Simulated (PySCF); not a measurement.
# C₃H₇NO₂: NMR shifts at several levels of theory, part 2 of 2

PySCF 2.14.0. Atoms count from 0. The steps go on from the part before.

**8. NMR shieldings: OPBE/pcSseg-1**

What the job is given:

```
{"job": {"kind": "nmr", "xc": "OPBE", "basis": "pcSseg-1", "pop": false}, "charge": 0, "multiplicity": 1}
C     -1.392705     0.283732     0.560593
C     -0.421603    -0.790801     0.099060
C      0.691813    -0.267158    -0.779513
N      1.597939     0.688079    -0.056261
O      1.792097     0.491221     1.120868
O      2.098052     1.567601    -0.715434
H     -2.211458    -0.154137     1.149626
H     -1.841774     0.816774    -0.292548
H     -0.887968     1.024804     1.198781
H     -0.951667    -1.564176    -0.481052
H      0.028775    -1.297856     0.965591
H      0.336044     0.283268    -1.659903
H      1.359642    -1.073278    -1.120137
```

With the program's defaults for keys left out, this is: GIAO OPBE/pcSseg-1 NMR shielding, non-relativistic, gas phase.

The log of the run:

```text
coarse grid: 10832 points
cycle   1  E = -323.1719006302  dE =  9.128e-01  |g| = 1.169e+00  |ddm| = 3.190e+00
cycle   2  E = -322.3221399674  dE =  8.498e-01  |g| = 2.516e+00  |ddm| = 2.179e+00
cycle   3  E = -323.4168092514  dE = -1.095e+00  |g| = 1.998e-01  |ddm| = 1.570e+00
cycle   4  E = -323.4179945904  dE = -1.185e-03  |g| = 2.016e-01  |ddm| = 2.889e-01
cycle   5  E = -323.4221720079  dE = -4.177e-03  |g| = 1.487e-01  |ddm| = 2.050e-01
cycle   6  E = -323.4266839855  dE = -4.512e-03  |g| = 1.610e-02  |ddm| = 1.048e-01
cycle   7  E = -323.4267377607  dE = -5.378e-05  |g| = 3.217e-03  |ddm| = 1.577e-02
cycle   8  E = -323.4267400764  dE = -2.316e-06  |g| = 6.474e-04  |ddm| = 3.895e-03
final grid: 104640 points
cycle   9  E = -323.4806881371  dE = -7.074e-05  |g| = 2.926e-02  |ddm| = 5.377e-02
cycle  10  E = -323.4801241769  dE =  5.640e-04  |g| = 6.296e-02  |ddm| = 5.951e-02
cycle  11  E = -323.4808319878  dE = -7.078e-04  |g| = 6.641e-03  |ddm| = 3.997e-02
cycle  12  E = -323.4808399410  dE = -7.953e-06  |g| = 2.240e-03  |ddm| = 5.401e-03
cycle  13  E = -323.4808407051  dE = -7.641e-07  |g| = 1.180e-03  |ddm| = 2.142e-03
cycle  14  E = -323.4808409918  dE = -2.867e-07  |g| = 1.807e-04  |ddm| = 9.107e-04
cycle  15  E = -323.4808409995  dE = -7.700e-09  |g| = 3.892e-05  |ddm| = 1.768e-04
cycle  16  E = -323.4808409999  dE = -3.561e-10  |g| = 1.103e-05  |ddm| = 4.021e-05
converged SCF energy = -323.4808409999

GIAO shielding tensors (ppm)
atom      isotropic    diamagn.    paramagn.     s11        s22        s33       span
  0 C      172.425     247.550     -75.125    158.891    170.935    187.450     28.559
  1 C      162.575     247.913     -85.338    156.217    160.703    170.806     14.589
  2 C      111.595     249.231    -137.636     73.559    103.836    157.389     83.830
  3 N     -101.726     311.142    -412.868   -215.828   -139.764     50.416    266.245
  4 O     -279.087     398.419    -677.506   -644.317   -388.080    195.136    839.452
  5 O     -309.713     395.874    -705.586   -670.721   -390.911    132.494    803.215
  6 H       30.150      28.401       1.749     25.831     27.523     37.095     11.264
  7 H       30.556      29.575       0.981     26.598     28.367     36.703     10.104
  8 H       30.123      29.832       0.291     25.876     29.381     35.111      9.236
  9 H       29.854      29.718       0.136     25.369     28.236     35.955     10.586
 10 H       28.945      30.014      -1.070     25.404     26.749     34.680      9.276
 11 H       27.392      30.393      -3.001     24.260     27.487     30.431      6.171
 12 H       27.037      28.774      -1.737     24.230     26.342     30.538      6.309
```

Run time: 27 s. Hardware: 1 thread of AMD EPYC 7R43, shared host; peak memory 0.69 GiB.

This run: δ C2 73.5, C1 22.6, C0 12.7, N3 365.8, H11 4.01, H9 1.83 ppm (means over like atoms).

**9. Side by side: NMR shifts**

Shifts (ppm) of some atoms, chosen among heavy atoms and hydrogens apart, means over like atoms, with basis size and wall time:

```
          run    C2    C1    C0   H11    H6     N3     O4  functions   time
  HF/pcSseg-1  73.4  19.1  12.2  3.96  1.06  494.9  687.8        137  7.7 s
 LDA/pcSseg-1  80.9  22.4  10.7  4.14  0.94  400.2  670.2        137   24 s
 PBE/pcSseg-1  77.8  23.4  12.5  4.05  0.96  386.7  650.4        137   29 s
BLYP/pcSseg-1  79.1  24.6  13.3  4.04  0.99  396.4  660.1        137   28 s
BP86/pcSseg-1  78.1  23.5  12.7  4.06  0.98  387.3  648.2        137   27 s
OPBE/pcSseg-1  73.5  22.6  12.7  4.01  0.95  365.8  626.4        137   27 s
     measured  77.4  21.2  10.8  4.28  1.03      –      –          –      –
```

Measured: solution, not stated per compound (mostly CDCl3 or CCl4); Pretsch, Buehlmann, Badertscher, Structure Determination of Organic Compounds, 4th ed. (2009).

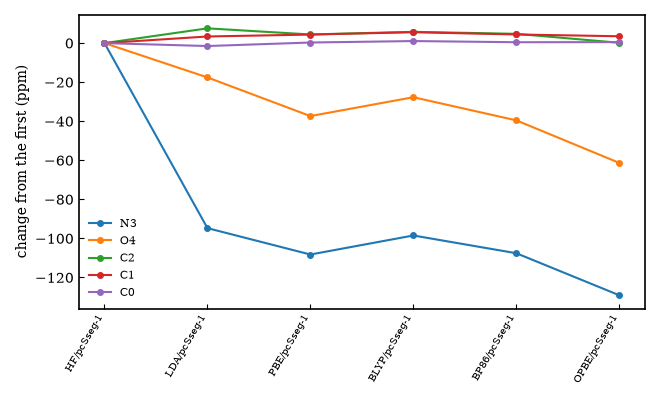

How five of the tabulated atoms move from run to run.

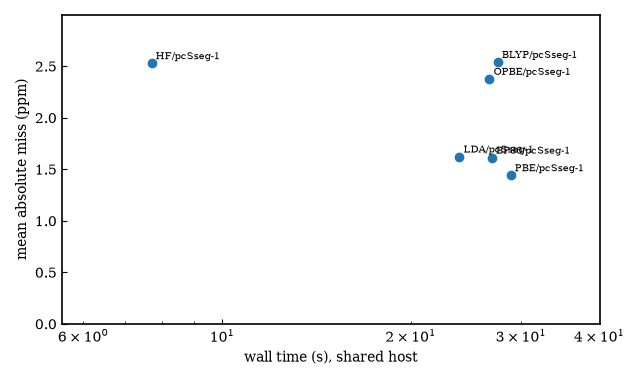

Cost against miss for the 3 measured 13C shifts.

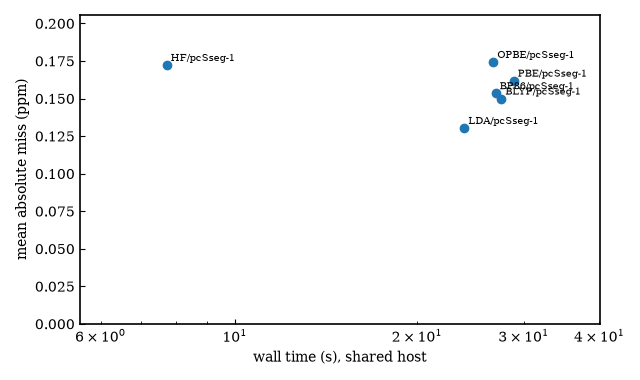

Cost against miss for the 3 measured 1H shifts.

**10. Results**

What follows sums up all 2 parts.

| quantity | value |
| --- | --- |
| point group | C1 |
| rotational constants (main isotopes) | 6.65, 2.43, 2.28 GHz |
| 13C shifts against TMS (HF/pcSseg-1) | 73.4, 19.1, 12.2 ppm |
| 1H shifts against TMS (HF/pcSseg-1, means over atoms taken as alike) | 3.96, 1.84, 1.06 ppm |
| 15N shifts against NH3 (HF/pcSseg-1) | 494.9 ppm |
| 17O shifts against H2O (HF/pcSseg-1, means over atoms taken as alike) | 687.8 ppm |
| measured, and computed on the same scale | C2 δ 77.4, 73.4; C1 δ 21.2, 19.1; C0 δ 10.8, 12.2; H11 δ 4.28, 3.96; H9 δ 2.01, 1.84; H6 δ 1.03, 1.06 ppm |
| range of the shift of N3 | 365.8 to 494.9 ppm |

Single values in the summary come from the first run of each kind that ended normally (HF/pcSseg-1), which need not be the best level. C2 (sp3 CH2 bonded to N) lies farthest downfield among carbon, at 73.4 ppm; pulled downfield by the heteroatom. At HF/pcSseg-1: Shielding is most anisotropic at O4, O5 (span 941 ppm, paramagnetic term -752 ppm). Against the measured 13C shifts the unscaled results are off by 2.5 ppm on average (signed mean -1.6, 3 signals). Vibration, temperature and solvent are missing from the calculation, and it holds one conformer, so part of the miss against the measured shifts is not the functional's. In ppm, N3 moves most: its shift spreads over 129.1 ppm, from 365.8 (OPBE/pcSseg-1) to 494.9 (HF/pcSseg-1). For the 3 measured 13C shifts, PBE/pcSseg-1 misses least (1.4 ppm, 29 s) and BLYP/pcSseg-1 most (2.5 ppm, 28 s); the quickest, HF/pcSseg-1, misses by 2.5 ppm in 7.7 s. For the 3 measured 1H shifts, LDA/pcSseg-1 misses least (0.13 ppm, 24 s) and OPBE/pcSseg-1 most (0.17 ppm, 27 s); the quickest, HF/pcSseg-1, misses by 0.17 ppm in 7.7 s. One molecule ranks no method: errors cancel, and vibration and temperature are missing from all runs.
